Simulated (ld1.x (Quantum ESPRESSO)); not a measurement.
# A PAW potential for Te, from input to tests

Do these settings give a usable potential? It is generated, then checked for transferability, scattering, ghosts and hardness.

Program: ld1.x (Quantum ESPRESSO) 7.5. Reference atom: PBE, scalar-relativistic, spherical and spin-unpolarised. All values are calculated.

### 1 Settings

The settings as typed:

* element: tellurium (Te, Z = 52)
* type: PAW
* frozen core: [Ar] 3d10 4s2
* valence charge: 22
* reference configuration: 4p6 4d10 5s2 5p4
* partial waves: 5s (bound): rcut 1.35, rcutus 1.70 bohr; 5s channel at 0.55 Ry: rcut 1.35, rcutus 1.70 bohr; 4p (bound): rcut 1.45, rcutus 1.70 bohr; 5p (bound): rcut 1.45, rcutus 1.70 bohr; 4d (bound): rcut 0.70, rcutus 0.85 bohr; 4d channel at -2.65 Ry: rcut 0.70, rcutus 0.85 bohr
* local potential: all-electron potential smoothed inside 1.25 bohr (lloc = -1)
* core correction: Bessel-smoothed model core, default radius (core density twice the valence density)
* augmentation charge: BESSEL, radius 0.55 bohr

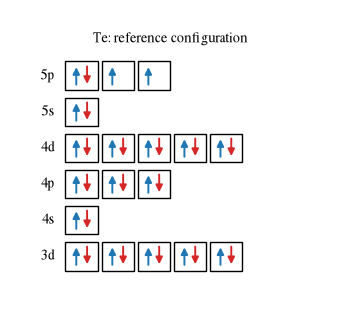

The outer shells as boxes. The arrows follow Hund's rule for the drawing; the calculation itself is spin-unpolarised.

The nodes and maxima of the atom's own shells, from an earlier all-electron run, set the scale for the radii.

All-electron outer shells of the reference configuration (PBE, scalar-relativistic, ld1.x):

| shell | level (eV) | outermost node (bohr) | outermost maximum (bohr) |
| --- | --- | --- | --- |
| 3d | -560.05 | – | 0.24 |
| 4s | -164.39 | 0.38 | 0.70 |
| 4p | -114.41 | 0.38 | 0.74 |
| 4d | -41.65 | 0.36 | 0.81 |
| 5s | -15.11 | 0.91 | 1.80 |
| 5p | -5.95 | 1.00 | 2.17 |

### 2 The generation run

Te.in

```
 &input
   title='Te', zed=52., rel=1, dft='PBE', iswitch=3,
   config='[Kr] 4d10 5s2 5p4',
   nld=3, rlderiv=1.85, eminld=-10.0, emaxld=5.0, deld=0.04
 /
 &inputp
   pseudotype=3, lpaw=.true., tm=.true., lloc=-1, rcloc=1.25,
   nlcc=.true., new_core_ps=.true.,
   which_augfun='BESSEL', rmatch_augfun=0.55,
   file_pseudopw='Te.UPF', file_wfcaegen='ae.wfc', file_wfcncgen='nc.wfc', file_beta='beta', file_chi='chi', file_wfcusgen='us.wfc'
 /
6
5S  1  0   2.00   0.00  1.35  1.70  0.0
5S  1  0   0.00   0.55  1.35  1.70  0.0
4P  2  1   6.00   0.00  1.45  1.70  0.0
5P  3  1   4.00   0.00  1.45  1.70  0.0
4D  3  2  10.00   0.00  0.70  0.85  0.0
4D  3  2   0.00  -2.65  0.70  0.85  0.0
 &test
   configts(1)='4p6 4d10 5s2 5p4'
 /
```

Started as:

```sh
ld1.x < Te.in > Te.out
```

The output, Te.out (without the banner and most projector matrices):

```text
     Program LD1 v.7.5
     --------------------------- All-electron run ----------------------------

     Te
     scalar relativistic calculation

     atomic number is 52.00
     dft =PBE   lsd =0 sic =0 latt =0  beta=0.20 tr2=1.0E-14
     Exchange-correlation= PBE
                           (   1   4   3   4   0   0   0)
     mesh =1245 r(mesh) =  99.36066 a.u. xmin = -7.00 dx = 0.01250
     1 Ry =  13.60569312 eV, c = 137.03599908

     n l     nl                  e(Ry)          e(Ha)          e(eV)
     1 0     1S 1( 2.00)     -2324.7109     -1162.3555    -31629.3034
     2 0     2S 1( 2.00)      -356.4935      -178.2468     -4850.3414
     2 1     2P 1( 6.00)      -320.0125      -160.0062     -4353.9918
     3 0     3S 1( 2.00)       -70.9437       -35.4718      -965.2379
     3 1     3P 1( 6.00)       -59.0864       -29.5432      -803.9118
     4 0     4S 1( 2.00)       -12.0823        -6.0411      -164.3877
     4 1     4P 1( 6.00)        -8.4089        -4.2045      -114.4091
     3 2     3D 1(10.00)       -41.1631       -20.5816      -560.0531
     4 2     4D 1(10.00)        -3.0615        -1.5307       -41.6533
     5 0     5S 1( 2.00)        -1.1104        -0.5552       -15.1083
     5 1     5P 1( 4.00)        -0.4375        -0.2188        -5.9531

     final scf error:  2.9E-15 reached in  25 iterations

     Etot =  -13588.969734 Ry,   -6794.484867 Ha, -184887.352059 eV

     Ekin =   14238.138353 Ry,    7119.069177 Ha,  193719.741078 eV
     Encl =  -32872.472217 Ry,  -16436.236108 Ha, -447252.769178 eV
     Eh   =    5396.402958 Ry,    2698.201479 Ha,   73421.802621 eV
     Exc  =    -351.038829 Ry,    -175.519414 Ha,   -4776.126579 eV

     normalization and overlap integrals

     s(1S/1S) =  1.000000  <r> =   0.0278  <r2> =    0.0010  r(max) =   0.0178
     s(2S/2S) =  1.000000  <r> =   0.1198  <r2> =    0.0169  r(max) =   0.1014
     s(2P/2P) =  1.000000  <r> =   0.1048  <r2> =    0.0134  r(max) =   0.0810
     s(3S/3S) =  1.000000  <r> =   0.3221  <r2> =    0.1186  r(max) =   0.2934
     s(3P/3P) =  1.000000  <r> =   0.3202  <r2> =    0.1189  r(max) =   0.2861
     s(4S/4S) =  1.000000  <r> =   0.7646  <r2> =    0.6608  r(max) =   0.7038
     s(4P/4P) =  1.000000  <r> =   0.8211  <r2> =    0.7688  r(max) =   0.7399
     s(3D/3D) =  1.000000  <r> =   0.2968  <r2> =    0.1043  r(max) =   0.2372
     s(4D/4D) =  1.000000  <r> =   0.9718  <r2> =    1.1108  r(max) =   0.8076
     s(5S/5S) =  1.000000  <r> =   2.0856  <r2> =    4.9430  r(max) =   1.7972
     s(5P/5P) =  1.000000  <r> =   2.6718  <r2> =    8.2888  r(max) =   2.1679

     ------------------------ End of All-electron run ------------------------

     --------------------- Generating PAW atomic setup --------------------

      Generating local potential from pseudized AE potential:
      Matching radius rcloc =   1.2500

      Local pseudo, rcloc= 1.251 Estimated cut-off energy=    15.99 Ry

      Computing core charge for nlcc:

       r > 0.51 : true rho core
      Core charge pseudized with two Bessel functions
      Integrated core pseudo-charge :  18.60
      Wfc-us  5S rcutus= 1.688  Estimated cut-off energy=    15.14 Ry
      Wfc-us  5S rcutus= 1.688  Estimated cut-off energy=    17.35 Ry
      Wfc-us  4P rcutus= 1.688  Estimated cut-off energy=    31.63 Ry
      Wfc-us  5P rcutus= 1.688  Estimated cut-off energy=    24.52 Ry
      Wfc-us  4D rcutus= 0.860  Estimated cut-off energy=   151.35 Ry
      Wfc-us  4D rcutus= 0.860  Estimated cut-off energy=   152.10 Ry

     Required augmentation: BESSEL   radius:    0.550000
     Suggested rho cutoff for augmentation: 322.30 Ry

     Estimated PAW energy = -734.921341 Ryd

     The PAW screened D coefficients
     1.36232     1.41467     0.00000     0.00000     0.00000     0.00000
     1.41467     1.46898     0.00000     0.00000     0.00000     0.00000
     0.00000     0.00000    -5.15839    -1.23317     0.00000     0.00000
     0.00000     0.00000    -1.23317     0.34566     0.00000     0.00000
     0.00000     0.00000     0.00000     0.00000    -1.78312    -1.36376
     0.00000     0.00000     0.00000     0.00000    -1.36376    -1.04321

     The PAW descreened D coefficients (US)
     0.21559     0.01738     0.00000     0.00000     0.00000     0.00000
     0.01738    -0.16073     0.00000     0.00000     0.00000     0.00000
     0.00000     0.00000    20.73022     7.36346     0.00000     0.00000
     0.00000     0.00000     7.36346     1.04653     0.00000     0.00000
     0.00000     0.00000     0.00000     0.00000    -1.90201    -1.45638
     0.00000     0.00000     0.00000     0.00000    -1.45638    -1.11526

     ------------------- End of pseudopotential generation -------------------

     [... the all-electron block is printed once more ...]


     Computing logarithmic derivative in   1.85433
     Computing logarithmic derivative in   1.85433
     Computing the partial wave expansion
     R is outside the sphere for l=    0 j= 0.00
     R is outside the sphere for l=    0 j= 0.00
     R is outside the sphere for l=    1 j= 0.00
     R is outside the sphere for l=    1 j= 0.00
     R is outside the sphere for l=    2 j= 0.00
     R is outside the sphere for l=    2 j= 0.00

     ---------------------- Testing the pseudopotential ----------------------

     Te
     scalar relativistic calculation

     atomic number is 52.00   valence charge is 22.00
     dft = SLA  PW   PBX  PBC   lsd =0 sic =0 latt =0  beta=0.20 tr2=1.0E-14
     mesh =1245 r(mesh) =  99.36066 xmin = -7.00 dx = 0.01250

     n l     nl             e AE (Ry)        e PS (Ry)    De AE-PS (Ry)
     2 1     4P   1( 6.00)       -8.40892       -8.40878       -0.00014
     3 2     4D   1(10.00)       -3.06146       -3.06137       -0.00009
     1 0     5S   1( 2.00)       -1.11044       -1.11042       -0.00002
     3 1     5P   1( 4.00)       -0.43754       -0.43753       -0.00002

     eps = 1.3E-15  iter =  6

     Etot =  -13588.969734 Ry,   -6794.484867 Ha, -184887.352059 eV
     Etotps =  -734.921893 Ry,    -367.460946 Ha,   -9999.121744 eV

     Ekin =     590.834281 Ry,     295.417141 Ha,    8038.709916 eV
     Encl =   -1330.895193 Ry,    -665.447596 Ha,  -18107.751573 eV
     Ehrt =     356.178198 Ry,     178.089099 Ha,    4846.051262 eV
     Ecxc =    -351.039179 Ry,    -175.519590 Ha,   -4776.131348 eV
     (Ecc =     -94.307940 Ry,     -47.153970 Ha,   -1283.124886 eV)

     ---------------------- End of pseudopotential test ----------------------
```

Run time: 1.6 s. Hardware: 1 thread of Neoverse-V2, shared host. This counts the later configuration tests of the new file too.

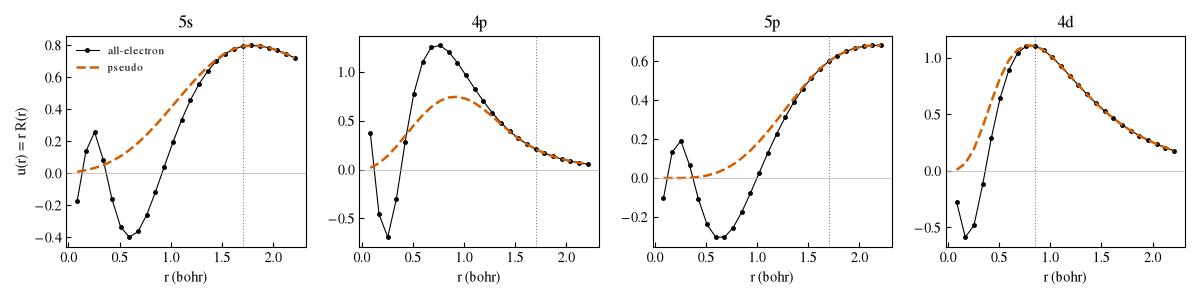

All-electron and pseudo partial waves (5s, 4p, 5p, 4d), with the matching radii dotted. The curves join 26 sampled radii, too few to resolve the innermost nodes.

[end of part 1 of 2]
